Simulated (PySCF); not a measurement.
Run report: C2H5BF2, frequency calculation

System: C2H5BF2.
Method: RKS PBE0-D4/def2-SVP, density fitting (PySCF 2.14.0).

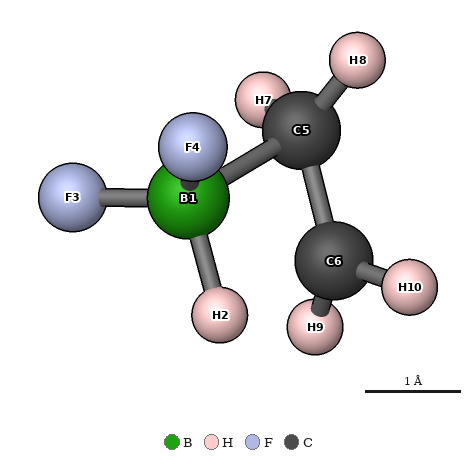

*The input geometry (ball-and-stick view, seen at a tilt; atoms are numbered from 1 in the order of the input).*

Input file
```python
import json, numpy as np
from pyscf import gto, scf, dft, mp, cc
EV, BOHR = 27.211386245988, 0.529177210903
mol = gto.M(atom="""
B -0.628600 0.321600 -0.670700
H -1.364400 -0.466500 0.022300
F -0.595000 -0.198800 -1.930700
F -1.174700 1.564300 -0.541300
C 0.929500 0.270700 0.044000
C 0.088000 -0.597500 0.795600
H 1.666300 -0.168000 -0.609200
H 1.212000 1.215200 0.479700
H 0.161900 -1.665300 0.658400
H -0.294900 -0.275700 1.751900
""", basis="def2-svp", charge=0, spin=0, max_memory=8670, verbose=0)
def mean_field(mol, dm=None):
    mf = dft.RKS(mol, xc="pbe0").density_fit()
    mf.conv_tol = 1e-9; mf.grids.level = 4
    mf.kernel(dm0=dm)
    if not mf.converged: mf = mf.newton().run(mf.mo_coeff, mf.mo_occ)
    assert mf.converged
    return mf
def d4(mol):
    from pyscf.dispersion.dftd4 import DFTD4Dispersion
    real = gto.M(atom=[(mol.atom_pure_symbol(i), mol.atom_coord(i)) for i in range(10)], unit='B', charge=mol.charge, spin=None, basis='def2-svp', verbose=0)
    r = DFTD4Dispersion(real, xc="pbe0", atm=True).get_dispersion(grad=True); return r["energy"], r["gradient"]
def energy_and_gradient(mol, dm=None):
    mf = mean_field(mol, dm); e, g = d4(mol)
    return mf, (mf.e_tot + e) * EV, (mf.nuc_grad_method().kernel()[:10] + g) * EV / BOHR
out = {}
from pyscf.hessian import thermo
mf = mean_field(mol); n = mol.natm; h = mf.Hessian().kernel(); x0 = mol.atom_coords()
for i in range(n):
    for a in range(3):
        g = []
        for s in (1, -1):
            x = x0.copy(); x[i, a] += s * 0.005; g.append(d4(mol.set_geom_(x, unit='B', inplace=False))[1])
        h[i, :, a, :] += (g[0] - g[1]) / 0.01
for i in range(n): h[i, i] -= h[i].sum(0)  # translational sum rule: the analytic Hessian lacks the grid's response
w = thermo.harmonic_analysis(mol, h, imaginary_freq=False)['freq_wavenumber']; r = w[w > 0] * 1.239842e-4; T = [298.15, 498.15, 698.15, 898.15]
print("Vibrations: " + " ".join(f"{a:.2f}" for a in w) + f" cm⁻¹, zero-point energy {r.sum() / 2:.6f} eV")
A = [r.sum() / 2 + 8.617333e-5 * t * np.log(1 - np.exp(-r / 8.617333e-5 / t)).sum() for t in T]
out.update(energy=(mf.e_tot + d4(mol)[0]) * EV, converged=True, hessian=(h.transpose(0, 2, 1, 3).reshape(3 * n, -1) * EV / BOHR**2).round(5).tolist(), temperatures=T, free_energy=A)
out['s2'] = mf.spin_square()[0]; out['nelec'] = mol.nelec
print(f"Total energy {out['energy']:.6f} eV, <S^2> {out['s2']:.4f}")
json.dump(out, open("out.json", "w"), default=float)
```

Launch command:
```bash
OMP_NUM_THREADS=4 python run.py
```

Output
```
Vibrations: -841.75 101.11 270.56 372.42 499.37 584.52 700.72 711.94 828.85 877.13 975.72 1111.51 1135.56 1151.15 1188.16 1287.36 1316.39 1394.56 1476.27 2220.11 3295.55 3301.95 3405.01 3419.55 cm⁻¹, zero-point energy 1.960530 eV
Total energy -8251.912290 eV, <S^2> 0.0000
```

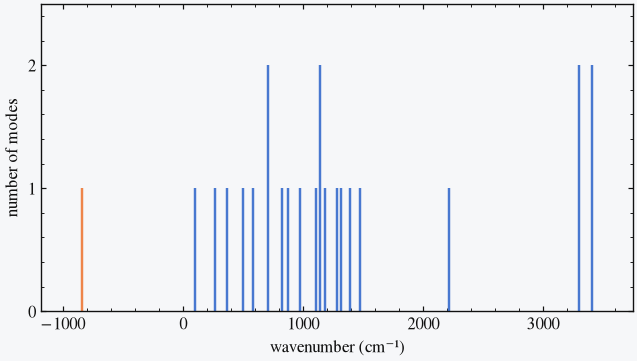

*Harmonic vibrational wavenumbers from the force constants; neighbouring modes closer than 19 cm⁻¹ are counted in one stick, and imaginary ones are drawn at negative wavenumbers.*

24 modes from 842i to 3420 cm⁻¹, 1 imaginary beyond 8i (842i cm⁻¹): a first-order saddle point, if the geometry is stationary.

Results in brief

- outcome: converged
- total energy: −8251.9123 eV
- hardware: 4 threads of Intel Xeon @ 2.50GHz, 180 GiB of memory available, shared host
- wall time: 3.9 min (CPU time 12 min)
- peak memory: 1.3 GiB
